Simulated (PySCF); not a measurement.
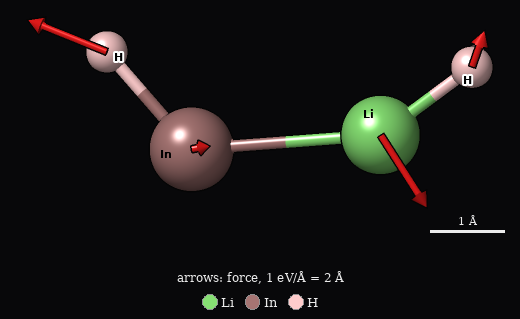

Starting geometry of LiInH$_{2}$ with the computed forces as red arrows. Style: ball-and-stick. Shown at a tilt.

The calculation used PySCF 2.14.0, RKS PBE-D4/def2-SVP, density fitting. 

Is this structure relaxed? If not, where do the atoms go?

Answer. It isn't relaxed: the largest force vector, on H atoms, is 0.61 eV/Å. The final displacements have little in common with the starting forces (cosine between the two patterns 0.02). An H atom moves most after the best rigid fit: 1.62 Å. Largest moves by element: H 1.62 Å, Li 0.64 Å, In 0.56 Å. Near-neighbour distances that change, for instance: H–In 4.114 → 2.134 Å, H–Li 1.590 → 1.701 Å, In–Li 2.671 → 2.601 Å, H–In 1.771 → 1.815 Å. Among the angles between lasting bonds that change: In–Li–H 148.7° → 54.8°, Li–In–H 127.2° → 135.6°. Over 17 geometry steps the energy falls by 0.913 eV.

Time and hardware: the PySCF run behind this (4 atoms in its input) took 30 s of wall time on 2 threads of AMD EPYC 7B13. The host was shared, so the time is rough.
